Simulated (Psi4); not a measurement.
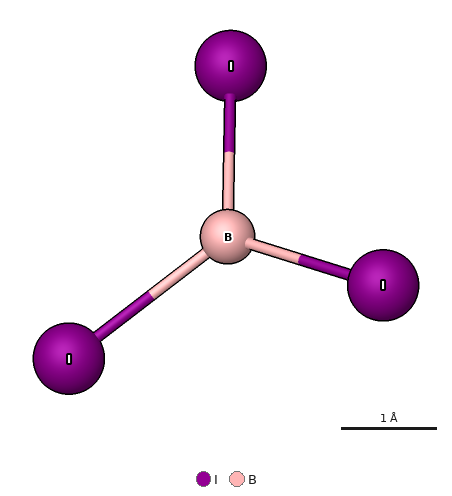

Figure 1. The structure as given in the input (ball-and-stick view, seen at a tilt). Bond lengths as drawn: B–I 2.11 Å.

Energy and gradient calculation of BI₃

BI₃, multiplicity 3, computed with BLYP/def2-SVP, UKS, core potentials def2 (Psi4 1.11).

The geometry is that of the parent species in another charge or spin state. The geometry comes from this level: PBE0-D4/def2-TZVP.

The input (calc.py):
```python
import psi4

psi4.set_memory('1600 MB')
psi4.set_num_threads(1)
psi4.core.set_output_file('bi3.out', False)

m = psi4.geometry("""
0 3
I
B 1 2.110419
I 2 2.110334 1 119.99795
I 2 2.110401 3 119.99842 1 179.99477
symmetry c1
no_reorient
no_com
""")

psi4.set_options({
    'basis': 'def2-SVP',
    'reference': 'uks',
    'puream': True,
    'e_convergence': 1e-09,
    'd_convergence': 1e-08,
    'scf_type': 'pk',
    'dft_radial_points': 99,
    'dft_spherical_points': 590,
    'maxiter': 200,
})

result, w = psi4.gradient('blyp', return_wfn=True)
psi4.oeprop(w, 'QUADRUPOLE', 'WIBERG_LOWDIN_INDICES', 'LOWDIN_CHARGES')
print('gradient / Eh bohr^-1')
print(result.np.round(6))
print(f'energy = {w.energy():.10f} Eh')
```

Machine: 1 thread of AMD EPYC (Zen 5), 16 GiB of memory available, shared host.

Command:
```bash
python calc.py
```

The program's output:
```
gradient() will perform analytic gradient computation.

   => Loading Basis Set <=

    Name: DEF2-SVP
    Role: ORBITAL
    Keyword: BASIS

    !!!  WARNING: ECP capability is in beta. Please check occupations closely.  !!!

         ---------------------------------------------------------
                                   SCF
                              UKS Reference
                        1 Threads,   1525 MiB Core
         ---------------------------------------------------------

  ==> Geometry <==

    Molecular point group: c1
    Full point group: C1

    Geometry (in Angstrom), charge = 0, multiplicity = 3:

       Center              X                  Y                   Z               Mass
    ------------   -----------------  -----------------  -----------------  -----------------
         I            0.000054048015     0.000015093011    -2.110418641252   126.904471900000
         B            0.000054048015     0.000015093011     0.000000358748    11.009305360000
         I            0.000054048015    -1.827625513373     1.055101967814   126.904471900000
         I           -0.000112784841     1.827609111003     1.055316642316   126.904471900000

  Running in c1 symmetry.

  Rotational constants: A =      0.01989  B =      0.01988  C =      0.00994 [cm^-1]
  Rotational constants: A =    596.14526  B =    596.07299  C =    298.05456 [MHz]
  Nuclear repulsion =  365.474882942670149

  Charge       = 0
  Multiplicity = 3
  Electrons    = 80
  Nalpha       = 41
  Nbeta        = 39

  ==> Algorithm <==

  SCF Algorithm Type is PK.
  DIIS enabled.
  MOM disabled.
  Fractional occupation disabled.
  Guess Type is SAD.
  Energy threshold   = 1.00e-09
  Density threshold  = 1.00e-08
  Integral threshold = 1.00e-12

  ==> Primary Basis <==

  Basis Set: DEF2-SVP
    Blend: DEF2-SVP
    Number of shells: 36
    Number of basis functions: 92
    Number of Cartesian functions: 99
    Spherical Harmonics?: true
    Max angular momentum: 2

  Core potential: DEF2-SVP
    Number of shells: 12
    Number of ECP primitives: 87
    Number of ECP core electrons: 84
    Max angular momentum: 3

  ==> DFT Potential <==

   => LibXC <=

    Version 7.1.2

   => Composite Functional: BLYP <=

    BLYP GGA Exchange-Correlation Functional

    Deriv               =              1
    GGA                 =           TRUE
    Meta                =          FALSE

    Exchange Hybrid     =          FALSE
    MP2 Hybrid          =          FALSE

   => Exchange Functionals <=

    1.0000     XC_GGA_X_B88

   => Correlation Functionals <=

    1.0000     XC_GGA_C_LYP

   => LibXC Density Thresholds  <==

    XC_GGA_C_LYP:  1.00E-14
    XC_GGA_X_B88:  1.00E-15

   => Molecular Quadrature <=

    Radial Scheme          =       TREUTLER
    Pruning Scheme         =           NONE
    Nuclear Scheme         =       TREUTLER

    Blocking Scheme        =         OCTREE
    BS radius alpha        =              1
    Pruning alpha          =              1
    Radial Points          =             99
    Spherical Points       =            590
    Total Points           =         207282
    Total Blocks           =           1620
    Max Points             =            256
    Max Functions          =             87
    Weights Tolerance      =       1.00E-15

  ==> Integral Setup <==

  Using in-core PK algorithm.
   Calculation information:
      Number of atoms:                   4
      Number of AO shells:              36
      Number of primitives:             81
      Number of atomic orbitals:        99
      Number of basis functions:        92

      Integral cutoff                 1.00e-12
      Number of threads:                 1

  Performing in-core PK
  Using 18305562 doubles for integral storage.
  We computed 191019 shell quartets total.
  Whereas there are 222111 unique shell quartets.

  ==> DiskJK: Disk-Based J/K Matrices <==

    J tasked:                  Yes
    K tasked:                   No
    wK tasked:                  No
    Memory [MiB]:              737
    Schwarz Cutoff:          1E-12

  Cached 100.0% of DFT collocation blocks in 0.397 [GiB].

  Minimum eigenvalue in the overlap matrix is 8.7720309393E-03.
  Reciprocal condition number of the overlap matrix is 2.1604214190E-03.
    Using symmetric orthogonalization.

  ==> Pre-Iterations <==

  SCF Guess: Superposition of Atomic Densities via on-the-fly atomic UHF (no occupation information).

   -------------------------
    Irrep   Nso     Nmo
   -------------------------
     A         92      92
   -------------------------
    Total      92      92
   -------------------------

  ==> Iterations <==

                        Total Energy        Delta E     RMS |[F,P]|

   @UKS iter SAD:  -910.04211136956371   -9.10042e+02   0.00000e+00
   @UKS iter   1:  -917.34685320882693   -7.30474e+00   7.98300e-03 ADIIS/DIIS
   @UKS iter   2:  -917.10785418436819    2.38999e-01   1.03551e-02 ADIIS/DIIS
   @UKS iter   3:  -917.61816128479506   -5.10307e-01   3.99498e-03 ADIIS/DIIS
   @UKS iter   4:  -917.69310286320501   -7.49416e-02   1.13847e-03 ADIIS/DIIS
   @UKS iter   5:  -917.65538361764879    3.77192e-02   2.17788e-03 ADIIS/DIIS
   @UKS iter   6:  -917.70613346651930   -5.07498e-02   8.63580e-05 DIIS
   @UKS iter   7:  -917.70618382812597   -5.03616e-05   3.53839e-05 DIIS
   @UKS iter   8:  -917.70611151484457    7.23133e-05   8.91441e-05 DIIS
   @UKS iter   9:  -917.70619398927465   -8.24744e-05   7.12782e-06 DIIS
   @UKS iter  10:  -917.70619437730920   -3.88035e-07   2.72880e-06 DIIS
   @UKS iter  11:  -917.70619444083138   -6.35222e-08   5.36231e-07 DIIS
   @UKS iter  12:  -917.70619444283057   -1.99918e-09   2.73069e-07 DIIS
   @UKS iter  13:  -917.70619444335898   -5.28416e-10   6.93360e-08 DIIS
   @UKS iter  14:  -917.70619444338035   -2.13731e-11   3.45481e-08 DIIS
   @UKS iter  15:  -917.70619444339115   -1.08002e-11   1.09718e-08 DIIS
   @UKS iter  16:  -917.70619444339184   -6.82121e-13   1.40992e-08 DIIS
   @UKS iter  17:  -917.70619444339400   -2.16005e-12   1.37572e-09 DIIS
  Energy and wave function converged.

  ==> Post-Iterations <==

   Electrons on quadrature grid:
      Nalpha   =   40.9999995469 ; deviation = -4.531e-07
      Nbeta    =   38.9999996306 ; deviation = -3.694e-07
      Ntotal   =   79.9999991775 ; deviation = -8.225e-07

   @Spin Contamination Metric:   3.907944703E-03
   @S^2 Expected:                2.000000000E+00
   @S^2 Observed:                2.003907945E+00
   @S   Expected:                1.000000000E+00
   @S   Observed:                1.000000000E+00

    Orbital Energies [Eh]
    ---------------------

    Alpha Occupied:

       1A     -6.628606     2A     -6.628600     3A     -6.628600
       4A     -6.581348     5A     -4.691624     6A     -4.691618
       7A     -4.691618     8A     -4.689869     9A     -4.689862
      10A     -4.689862    11A     -4.681542    12A     -4.681536
      13A     -4.681536    14A     -1.830111    15A     -1.830050
      16A     -1.830046    17A     -1.829462    18A     -1.829458
      19A     -1.829345    20A     -1.822515    21A     -1.822462
      22A     -1.822459    23A     -1.821052    24A     -1.821047
      25A     -1.821040    26A     -1.819381    27A     -1.819355
      28A     -1.819352    29A     -0.682715    30A     -0.650067
      31A     -0.650064    32A     -0.415773    33A     -0.331060
      34A     -0.331057    35A     -0.288653    36A     -0.259383
      37A     -0.259377    38A     -0.242308    39A     -0.242306
      40A     -0.238884    41A     -0.101377

    Alpha Virtual:

      42A     -0.046631    43A      0.019729    44A      0.019734
      45A      0.133802    46A      0.201027    47A      0.201034
      48A      0.266909    49A      0.266912    50A      0.279007
      51A      0.280483    52A      0.330175    53A      0.330178
      54A      0.332243    55A      0.335385    56A      0.335387
      57A      0.336702    58A      0.347813    59A      0.347820
      60A      0.349824    61A      0.378231    62A      0.378234
      63A      0.381999    64A      0.419334    65A      0.419341
      66A      0.452564    67A      0.453322    68A      0.453336
      69A      0.531948    70A      0.599594    71A      0.672024
      72A      0.672041    73A      0.679517    74A      0.840674
      75A      0.840679    76A      1.097118    77A      1.097123
      78A      1.268420    79A      1.303663    80A      1.303690
      81A     18.431233    82A     18.431336    83A     18.431353
      84A     18.458796    85A     18.458799    86A     18.539009
      87A     18.741848    88A     18.816690    89A     18.816714
      90A     55.673716    91A     55.813624    92A     55.813656

    Beta Occupied:

       1A     -6.627298     2A     -6.627293     3A     -6.627293
       4A     -6.573059     5A     -4.691084     6A     -4.691079
       7A     -4.691079     8A     -4.687586     9A     -4.687579
      10A     -4.687579    11A     -4.680545    12A     -4.680540
      13A     -4.680540    14A     -1.828474    15A     -1.828408
      16A     -1.828405    17A     -1.827467    18A     -1.827463
      19A     -1.827350    20A     -1.821707    21A     -1.821657
      22A     -1.821653    23A     -1.818600    24A     -1.818595
      25A     -1.818588    26A     -1.817612    27A     -1.817590
      28A     -1.817587    29A     -0.672892    30A     -0.641705
      31A     -0.641702    32A     -0.398782    33A     -0.322684
      34A     -0.322682    35A     -0.272484    36A     -0.247024
      37A     -0.247019    38A     -0.235408    39A     -0.235407

    Beta Virtual:

      40A     -0.222954    41A     -0.050895    42A     -0.024575
      43A      0.029839    44A      0.029844    45A      0.142413
      46A      0.207052    47A      0.207060    48A      0.272626
      49A      0.272629    50A      0.295269    51A      0.313431
      52A      0.338284    53A      0.338287    54A      0.341753
      55A      0.341768    56A      0.341772    57A      0.344676
      58A      0.358617    59A      0.358625    60A      0.364165
      61A      0.388985    62A      0.388988    63A      0.395163
      64A      0.426877    65A      0.426885    66A      0.463254
      67A      0.463269    68A      0.466815    69A      0.541350
      70A      0.612023    71A      0.679296    72A      0.679313
      73A      0.702561    74A      0.848084    75A      0.848088
      76A      1.144870    77A      1.144875    78A      1.311435
      79A      1.311463    80A      1.323540    81A     18.432940
      82A     18.435477    83A     18.435495    84A     18.460507
      85A     18.460511    86A     18.543216    87A     18.742744
      88A     18.817817    89A     18.817841    90A     55.673032
      91A     55.812921    92A     55.812954

    Final Occupation by Irrep:
              A
    DOCC [    39 ]
    SOCC [     2 ]
    NA   [    41 ]
    NB   [    39 ]

  @UKS Final Energy:  -917.70619444339400

   => Energetics <=

    Nuclear Repulsion Energy =            365.4748829426701491
    One-Electron Energy =               -2315.8786481480783550
    Two-Electron Energy =                1103.2769695610693361
    DFT Exchange-Correlation Energy =     -70.5793987990550278
    Empirical Dispersion Energy =           0.0000000000000000
    VV10 Nonlocal Energy =                  0.0000000000000000
    Total Energy =                       -917.7061944433939971

  UHF NO Occupations:
  HONO-2 :   39  A 1.9988657
  HONO-1 :   40  A 1.0000000
  HONO-0 :   41  A 1.0000000
  LUNO+0 :   42  A 0.0011343
  LUNO+1 :   43  A 0.0003406
  LUNO+2 :   44  A 0.0001390
  LUNO+3 :   45  A 0.0001390

Computation Completed

Properties will be evaluated at   0.000000,   0.000000,   0.000000 [a0]

Properties computed using the SCF density matrix

 Multipole Moments:

 ------------------------------------------------------------------------------------
     Multipole            Electronic (a.u.)      Nuclear  (a.u.)        Total (a.u.)
 ------------------------------------------------------------------------------------

 L = 1.  Multiply by 2.5417464519 to convert [e a0] to [Debye]
 Dipole X            :         -0.0003349            0.0002892           -0.0000457
 Dipole Y            :         -0.0001692            0.0000808           -0.0000885
 Dipole Z            :          0.0000567            0.0000019            0.0000586
 Magnitude           :                                                    0.0001155

 ------------------------------------------------------------------------------------

	total time  =          9 seconds =       0.15 minutes

         ------------------------------------------------------------
                                   SCF GRAD
         ------------------------------------------------------------

  ==> Geometry <==

    Molecular point group: c1
    Full point group: C1

    Geometry (in Angstrom), charge = 0, multiplicity = 3:

       Center              X                  Y                   Z               Mass
    ------------   -----------------  -----------------  -----------------  -----------------
         I            0.000054048015     0.000015093011    -2.110418641252   126.904471900000
         B            0.000054048015     0.000015093011     0.000000358748    11.009305360000
         I            0.000054048015    -1.827625513373     1.055101967814   126.904471900000
         I           -0.000112784841     1.827609111003     1.055316642316   126.904471900000

  Nuclear repulsion =  365.474882942670149

  ==> Basis Set <==

  Basis Set: DEF2-SVP
    Blend: DEF2-SVP
    Number of shells: 36
    Number of basis functions: 92
    Number of Cartesian functions: 99
    Spherical Harmonics?: true
    Max angular momentum: 2

  Core potential: DEF2-SVP
    Number of shells: 12
    Number of ECP primitives: 87
    Number of ECP core electrons: 84
    Max angular momentum: 3

  ==> DirectJKGrad: Integral-Direct SCF Gradients <==

    Gradient:                    1
    J tasked:                  Yes
    K tasked:                   No
    wK tasked:                  No
    Integrals threads:           1
    Schwarz Cutoff:          1E-12

  ==> DFT Potential <==

   => LibXC <=

    Version 7.1.2

   => Composite Functional: BLYP <=

    BLYP GGA Exchange-Correlation Functional

    Deriv               =              1
    GGA                 =           TRUE
    Meta                =          FALSE

    Exchange Hybrid     =          FALSE
    MP2 Hybrid          =          FALSE

   => Exchange Functionals <=

    1.0000     XC_GGA_X_B88

   => Correlation Functionals <=

    1.0000     XC_GGA_C_LYP

   => LibXC Density Thresholds  <==

    XC_GGA_C_LYP:  1.00E-14
    XC_GGA_X_B88:  1.00E-15

   => Molecular Quadrature <=

    Radial Scheme          =       TREUTLER
    Pruning Scheme         =           NONE
    Nuclear Scheme         =       TREUTLER

    Blocking Scheme        =         OCTREE
    BS radius alpha        =              1
    Pruning alpha          =              1
    Radial Points          =             99
    Spherical Points       =            590
    Total Points           =         207282
    Total Blocks           =           1620
    Max Points             =            256
    Max Functions          =             87
    Weights Tolerance      =       1.00E-15

  -Total Gradient:
     Atom            X                  Y                   Z
    ------   -----------------  -----------------  -----------------
       1        0.000000697461     0.000007484818     0.021874023369
       2       -0.000003781258    -0.000013962600     0.000012185260
       3        0.000000678152     0.018957110003    -0.010942933636
       4        0.000002430791    -0.018953168789    -0.010938874973

	total time  =          8 seconds =       0.13 minutes

Properties will be evaluated at   0.000000,   0.000000,   0.000000 [a0]
OEProp: No title given, name of density matrix used for the following properties is 'SCF alpha density'

 Multipole Moments:

 ------------------------------------------------------------------------------------
     Multipole            Electronic (a.u.)      Nuclear  (a.u.)        Total (a.u.)
 ------------------------------------------------------------------------------------

 L = 1.  Multiply by 2.5417464519 to convert [e a0] to [Debye]
 Dipole X            :         -0.0003349            0.0002892           -0.0000457
 Dipole Y            :         -0.0001692            0.0000808           -0.0000885
 Dipole Z            :          0.0000567            0.0000019            0.0000586
 Magnitude           :                                                    0.0001155

 L = 2.  Multiply by 1.3450342976 to convert [e a0^2] to [Debye ang]
 Quadrupole XX       :        -65.6147782            0.0000017          -65.6147765
 Quadrupole XY       :          0.0269694           -0.0272209           -0.0002515
 Quadrupole XZ       :          0.0155730           -0.0157182           -0.0001452
 Quadrupole YY       :       -656.5060464          596.4008660          -60.1051805
 Quadrupole YZ       :         -0.0307017            0.0306382           -0.0000635
 Quadrupole ZZ       :       -656.5445716          596.4392674          -60.1053043
 Traceless XX        :        393.9403539         -397.6133766           -3.6730228
 Traceless YY        :       -196.9509143          198.7874876            1.8365733
 Traceless ZZ        :       -196.9894395          198.8258890            1.8364495

 ------------------------------------------------------------------------------------
  Lowdin Charges: (a.u.)
   Center  Symbol    Alpha    Beta     Spin     Total
       1     I    12.54902 12.13314  0.41588  0.31784
       2     B     3.35296  2.60065  0.75231 -0.95361
       3     I    12.54901 12.13308  0.41593  0.31791
       4     I    12.54901 12.13313  0.41588  0.31785

  Total alpha = 41.00000, Total beta = 39.00000, Total charge =  0.00000

  Wiberg Bond Indices using Orthogonal Lowdin Orbitals:

  Total Bond Index:
  Irrep: 1 Size: 4 x 4

                 1                   2                   3                   4

    1     0.00000000000000     1.38392516119045     0.29150510595716     0.29148591360131
    2     1.38392516119045     0.00000000000000     1.38401531015149     1.38394874930097
    3     0.29150510595716     1.38401531015149     0.00000000000000     0.29150195240315
    4     0.29148591360131     1.38394874930097     0.29150195240315     0.00000000000000

  Alpha Contribution:
  Irrep: 1 Size: 4 x 4

                 1                   2                   3                   4

    1     0.00000000000000     0.67336354092442     0.04767079839674     0.04766574283787
    2     0.67336354092442     0.00000000000000     0.67340516005056     0.67337401426762
    3     0.04767079839674     0.67340516005056     0.00000000000000     0.04767127193126
    4     0.04766574283787     0.67337401426762     0.04767127193126     0.00000000000000

  Beta Contribution:
  Irrep: 1 Size: 4 x 4

                 1                   2                   3                   4

    1     0.00000000000000     0.71056162026602     0.24383430756042     0.24382017076344
    2     0.71056162026602     0.00000000000000     0.71061015010092     0.71057473503335
    3     0.24383430756042     0.71061015010092     0.00000000000000     0.24383068047189
    4     0.24382017076344     0.71057473503335     0.24383068047189     0.00000000000000

  Atomic Valences:

 #  #
 Irrep: 1
      1:    1.966916180748912
      2:    4.151889220642903
      3:    1.967022368511789
      4:    1.966936615305424
```

Standard output:
```
gradient / Eh bohr^-1
[[ 1.0000e-06  7.0000e-06  2.1874e-02]
 [-4.0000e-06 -1.4000e-05  1.2000e-05]
 [ 1.0000e-06  1.8957e-02 -1.0943e-02]
 [ 2.0000e-06 -1.8953e-02 -1.0939e-02]]
energy = -917.7061944434 Eh
```

Summary:

| quantity | value |
| --- | --- |
| outcome | converged |
| total energy | −917.706194 hartree |
| basis functions | 92 |
| largest force | 1.126 eV/Å |
| ⟨S²⟩ | 2.004 |
| dipole moment | 0.00 D |
| wall time | 18 s |
| peak memory | 0.76 GiB |
